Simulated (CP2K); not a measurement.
**PM3 run of BSiNH4O (SMILES O[SiH]1BN1)**

Aim: the vertical ionisation energy of BSiNH4O at PM3, from 2 runs. 

The calculation is run with CP2K 2026.2.

3 further runs of the same task are left out: 2 that didn't finish, 1 set aside as unsound or not needed.

## 1. Starting point

BSiNH4O has 8 atoms, charge 0, and is taken as a singlet. SMILES: `O[SiH]1BN1`. The coordinates come from a GFN2-xTB relaxation. This is one conformer, not always the lowest.

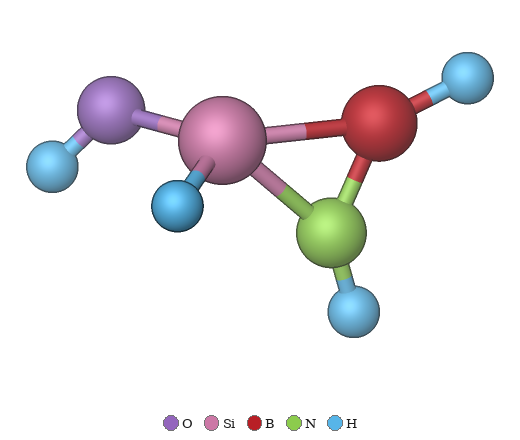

Viewed from a chosen angle; oxygen purple, silicon pink, boron red, nitrogen green, hydrogen blue.

## 2. Energy and gradient at PM3

Input file gas.inp:

```
&FORCE_EVAL
  METHOD QS
  &DFT
    &QS
      METHOD PM3
      EPS_DEFAULT 1.0E-10
      &SE
        &COULOMB
          CUTOFF [angstrom] 50
          RC_RANGE [angstrom] 0
        &END COULOMB
        &EXCHANGE
          CUTOFF [angstrom] 50
          RC_RANGE [angstrom] 0
        &END EXCHANGE
      &END SE
    &END QS
    ! no periodic images
    &POISSON
      PERIODIC NONE
      POISSON_SOLVER ANALYTIC
    &END POISSON
    &SCF
      SCF_GUESS ATOMIC
      EPS_SCF 1.0E-07
      MAX_SCF 80
      ADDED_MOS 8
      &DIAGONALIZATION
        ALGORITHM STANDARD
      &END DIAGONALIZATION
      &MIXING
        METHOD DIRECT_P_MIXING
        ALPHA 0.4
      &END MIXING
    &END SCF
    &PRINT
      &MOMENTS
        PERIODIC F
        REFERENCE COM
        MAX_MOMENT 1
      &END MOMENTS
      &MO ON
        ENERGIES T
        OCCUPATION_NUMBERS T
        NDIGITS 6
        &EACH
          QS_SCF 0
        &END EACH
        ADD_LAST NUMERIC
      &END MO
      &HIRSHFELD OFF
      &END HIRSHFELD
    &END PRINT
  &END DFT
  ! structure
  &SUBSYS
    &CELL
      ABC 13.4 13.3 12.5
      PERIODIC NONE
    &END CELL
    &COORD
      UNIT bohr
      O     -0.9921818     2.2585629    -2.6173463
      Si     0.3924016     1.4415020     0.0202579
      B      2.1266978    -1.6856924     0.3256187
      N     -0.3546827    -1.7016984     1.0712668
      H     -2.7569214     2.6302720    -2.7162923
      H     -0.5219046     3.1388351     2.0058876
      H      3.7549236    -3.1475656     0.1768028
      H     -1.6483514    -2.9342344     1.7338048
    &END COORD
    &TOPOLOGY
      &CENTER_COORDINATES
      &END CENTER_COORDINATES
    &END TOPOLOGY
  &END SUBSYS
  ! extra output
  &PRINT
    &FORCES ON
    &END FORCES
  &END PRINT
&END FORCE_EVAL

&GLOBAL
  PROJECT_NAME gas
  RUN_TYPE ENERGY_FORCE
  PRINT_LEVEL MEDIUM
&END GLOBAL
```

Launch:

```sh
$ OMP_NUM_THREADS=1 cp2k.psmp gas.inp > gas.out
```

The log of the run:

```text
CP2K| version string:                                       CP2K version 2026.2
[...]
 GLOBAL| Method name                                                        CP2K
[...]
 GLOBAL| Run type                                                   ENERGY_FORCE
[...]
                             - Atoms:                                          8
[...]
                             - Spherical basis functions:                     20
[...]
 Number of electrons:                                                         22
[...]
     1 P_Mix/Diag. 0.40E+00    0.0     0.77307108       -19.0272049526 -1.90E+01
[...]
    27 DIIS/Diag.  0.34E-07    0.0     0.00000005       -23.8386967027 -8.88E-14
  *** SCF run converged in    27 steps ***
  Core-core repulsion energy [eV]:                           1092.18782777636716
  Core Hamiltonian energy [eV]:                             -1035.03805359979742
  Two-electron integral energy [eV]:                        -1411.66740158999028
  Electronic energy [eV]:                                   -1740.87175439479256
  Total energy [eV]:                                         -648.68392661842552
  Atomic reference energy [eV]:                               646.25234775603587
  Heat of formation [kcal/mol]:                               -56.07354510586675
[...]
 SE_DIPOLE| Moment [Debye]          2.05574343       0.43889359      -1.07016647
 SE_DIPOLE| Derivative [a.u.]       0.00000000       0.00000000       0.00000000
 ENERGY| Total FORCE_EVAL ( QS ) energy [hartree]            -23.838696702745306
 FORCES| Atomic forces [hartree/bohr]
 FORCES|   Atom     x               y               z               |f|
 FORCES|      1 -2.13726589E-02  3.68385002E-03 -3.51820269E-02   4.13296059E-02
 FORCES|      2 -3.28981986E-03 -1.73676763E-02  2.66528511E-02   3.19817693E-02
 FORCES|      3 -1.17419922E-02  2.05341646E-03  5.27119773E-03   1.30336651E-02
 FORCES|      4 -1.35754780E-02  9.41524189E-03 -2.07685787E-03   1.66509376E-02
 FORCES|      5  1.30346025E-02 -9.61708799E-04  4.31699169E-03   1.37645255E-02
 FORCES|      6  5.79741776E-03  8.49223568E-03  1.03936010E-02   1.46203646E-02
 FORCES|      7  1.06476084E-02 -9.03938669E-03 -7.93044047E-04   1.39896746E-02
 FORCES|      8  2.05003204E-02  3.72402778E-03 -8.58271268E-03   2.25342956E-02
 FORCES| Sum    -9.02056208E-17 -2.77555756E-17  2.98372438E-16
 FORCES| Total atomic force                                       3.12943346E-16
[...]
```

Wall time 0.5 s (1 thread of Arm Neoverse N1, shared host); peak memory 0.14 GiB.

## 3. The doublet cation

Input file calc.inp:

```
&GLOBAL
  PROJECT_NAME calc
  RUN_TYPE ENERGY_FORCE
  PRINT_LEVEL MEDIUM
&END

&FORCE_EVAL
  METHOD Quickstep
  &DFT
    CHARGE 1
    MULTIPLICITY 2
    UNRESTRICTED_KOHN_SHAM T
    &QS
      METHOD PM3
      EPS_DEFAULT 1.0E-10
      &SE
        &COULOMB
          CUTOFF [angstrom] 50
          RC_RANGE [angstrom] 0
        &END
        &EXCHANGE
          CUTOFF [angstrom] 50
          RC_RANGE [angstrom] 0
        &END
      &END
    &END
    &POISSON
      PERIODIC NONE
      POISSON_SOLVER ANALYTIC
    &END
    ! self-consistent field
    &SCF
      SCF_GUESS ATOMIC
      EPS_SCF 1.0E-07
      MAX_SCF 150
      &DIAGONALIZATION
        ALGORITHM STANDARD
      &END
      &MIXING
        METHOD DIRECT_P_MIXING
        ALPHA 0.4
      &END
    &END
    &PRINT
      &MOMENTS
        PERIODIC F
        REFERENCE COM
        MAX_MOMENT 1
      &END
      &MO ON
        ENERGIES T
        OCCUPATION_NUMBERS T
        NDIGITS 6
        &EACH
          QS_SCF 0
        &END
        ADD_LAST NUMERIC
      &END
      &HIRSHFELD OFF
      &END
    &END
  &END
  &SUBSYS
    ! vacuum box
    &CELL
      ABC 13.4 13.3 12.5
      PERIODIC NONE
    &END
    &COORD
      UNIT bohr
      O     -0.9921818     2.2585629    -2.6173463
      Si     0.3924016     1.4415020     0.0202579
      B      2.1266978    -1.6856924     0.3256187
      N     -0.3546827    -1.7016984     1.0712668
      H     -2.7569214     2.6302720    -2.7162923
      H     -0.5219046     3.1388351     2.0058876
      H      3.7549236    -3.1475656     0.1768028
      H     -1.6483514    -2.9342344     1.7338048
    &END
    &TOPOLOGY
      &CENTER_COORDINATES
      &END
    &END
  &END
  ! extra output
  &PRINT
    &FORCES ON
    &END
  &END
&END
```

Launch:

```sh
$ OMP_NUM_THREADS=1 cp2k.psmp -i calc.inp > calc.out 2>&1
```

The log of the run:

```text
CP2K| version string:                                       CP2K version 2026.2
[...]
 GLOBAL| Method name                                                        CP2K
[...]
 GLOBAL| Run type                                                   ENERGY_FORCE
[...]
                             - Atoms:                                          8
[...]
                             - Spherical basis functions:                     20
[...]
 Number of electrons:                                                         11
[...]
     1 P_Mix/Diag. 0.40E+00    0.0     0.37381497       -18.6247963619 -1.86E+01
[...]
    36 DIIS/Diag.  0.76E-07    0.0     0.00000006       -23.5314338238 -5.68E-14
  *** SCF run converged in    36 steps ***
  Core-core repulsion energy [eV]:                           1092.18782777636716
  Core Hamiltonian energy [eV]:                             -1014.53322152641442
  Two-electron integral energy [eV]:                        -1435.95496944672755
  Electronic energy [eV]:                                   -1732.51070624977820
  Total energy [eV]:                                         -640.32287847341115
  Atomic reference energy [eV]:                               646.25234775603587
  Heat of formation [kcal/mol]:                               136.73682084337730
[...]
 SE_DIPOLE| Moment [Debye]         -0.42536092       1.17505791      -1.82563213
 SE_DIPOLE| Derivative [a.u.]       0.00000000       0.00000000       0.00000000
 ENERGY| Total FORCE_EVAL ( QS ) energy [hartree]            -23.531433823757318
 FORCES| Atomic forces [hartree/bohr]
 FORCES|   Atom     x               y               z               |f|
 FORCES|      1 -5.89031824E-03 -8.80864128E-03 -1.16031471E-02   1.57137212E-02
 FORCES|      2 -4.65323960E-02  3.90674460E-02  6.29551406E-03   6.10832441E-02
 FORCES|      3 -4.04039969E-02 -4.45482742E-02  2.43420575E-02   6.48811796E-02
 FORCES|      4  4.33275997E-02 -2.90099637E-03 -1.69627759E-02   4.66200862E-02
 FORCES|      5  1.10804404E-02  3.77188432E-03 -1.42759859E-03   1.17915779E-02
 FORCES|      6  1.08175446E-02  6.46673860E-03  9.02100972E-03   1.54989224E-02
 FORCES|      7  1.67231617E-02 -2.32893732E-03 -4.77025314E-03   1.75454667E-02
 FORCES|      8  1.08779648E-02  9.28078022E-03 -4.89480654E-03   1.51136405E-02
 FORCES| Sum    -6.55725474E-16  3.88578059E-16  4.54497551E-16
 FORCES| Total atomic force                                       8.87432718E-16
[...]
```

Wall time 0.48 s (1 thread of Arm Neoverse N1, shared host); peak memory 0.14 GiB.

## 4. Summary of results

Level: PM3.

| quantity | value |
| --- | --- |
| singlet BSiNH4O: total energy | -23.83870 Eh |
| singlet BSiNH4O: dipole moment | 2.36 D |
| singlet BSiNH4O: HOMO energy | -8.53 eV |
| singlet BSiNH4O: LUMO energy | -0.07 eV |
| singlet BSiNH4O: HOMO–LUMO gap | 8.46 eV |
| singlet BSiNH4O: heat of formation at this unrelaxed shape | -56.1 kcal/mol |
| singlet BSiNH4O: largest force on an atom | 2.125 eV/Å |
| doublet cation: total energy | -23.53143 Eh |
| doublet cation: HOMO energy (highest over α and β) | -14.23 eV |
| doublet cation: heat of formation at this unrelaxed shape | 136.7 kcal/mol |
| doublet cation: largest force on an atom | 3.336 eV/Å |
| vertical ionisation energy (to the doublet cation) | 8.361 eV |

What this shows: The vertical ionisation energy comes to 8.36 eV (193 kcal/mol). The largest force (singlet BSiNH4O) is 2.13 eV/Å: the shape isn't a stationary point for this species at this level.
